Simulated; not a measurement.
The calculation's input:

```
crystal:
  periodic: [false, false, false]
  atoms:
    - {symbol: C, position_ang: [-1.349078, -0.754767, 2.163953]}
    - {symbol: O, position_ang: [-0.646073, -0.367736, 1.036341]}
    - {symbol: Y, position_ang: [0.381853, 0.212471, -0.611689]}
    - {symbol: N, position_ang: [1.509808, 2.051457, -0.616539]}
    - {symbol: N, position_ang: [0.367242, -0.998809, -2.396541]}
    - {symbol: H, position_ang: [-1.540186, 0.095593, 2.832770]}
    - {symbol: H, position_ang: [-2.321569, -1.193039, 1.901410]}
    - {symbol: H, position_ang: [-0.796311, -1.508144, 2.741217]}
    - {symbol: H, position_ang: [2.053713, 2.426405, -1.385574]}
    - {symbol: H, position_ang: [1.608802, 2.715864, 0.141867]}
    - {symbol: H, position_ang: [0.844723, -0.799808, -3.268431]}
    - {symbol: H, position_ang: [-0.112944, -1.879507, -2.538793]}
basis:
  gaussian: {orbitals: def2-TZVPP}
hamiltonian: {xc: pbe0, dispersion: d4}
output: {orbitals: {seedname: orbitals}}
```

Command:

```sh
dft run in.yaml --threads 4 --pin off --events-out ev --progress --plain --max-ram 10444MiB
```

Geometry: PBE0-D4/def2-TZVP; core potentials replace the inner electrons of Y.

All numbers below come from RKS PBE0-D4/def2-TZVPP.

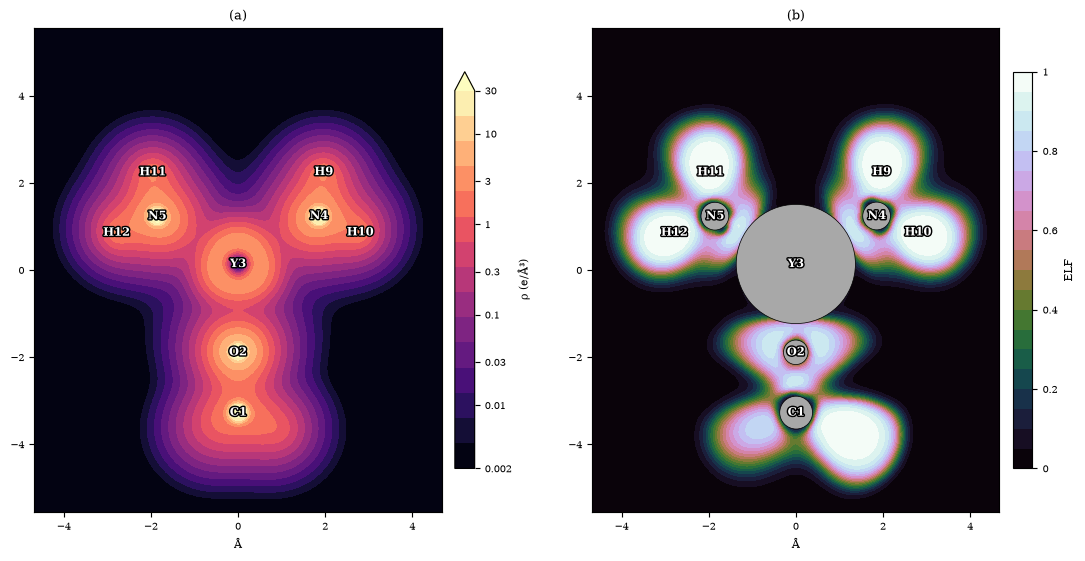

CH7N2OY. (a) electron density; (b) electron localisation function on the plane of atoms O2, Y3 and N4. Grey discs cover the atomic cores in the ELF map.

Q: Read the bonding off the picture.

A: The plane passes through C, O, Y, N and H nuclei. C–O (1.38 Å): the density is about 2.2 e/Å³ at the midpoint, with its minimum of 1.9 e/Å³ about 0.5 Å from C; the ELF peaks at about 0.90 between the atoms: a polar covalent bond. Y–O (2.03 Å): the density is about 0.67 e/Å³ at the midpoint; the ELF peaks at about 0.80 in the valence shell of O, 0.5 Å from its nucleus, and drops to about 0.15 between the two atoms: a largely ionic contact. Y–N (2.16 Å): ρ at the midpoint is about 0.61 e/Å³; the ELF peaks at about 0.90 in the valence shell of N, 0.6 Å from its nucleus, and drops to about 0.20 between the two atoms: a largely ionic contact. N–H (1.01 Å): ρ at the midpoint is about 2.8 e/Å³; the ELF climbs to about 1 towards the hydrogen, as it does in any bond to H (a covalent bond by its length).

Timing: a run of the PBE0-D4/def2-TZVPP single point behind this (12 atoms in its input) needed 8.5 s of wall time on 4 threads of AMD EPYC. The host was shared, and the program was a development build.
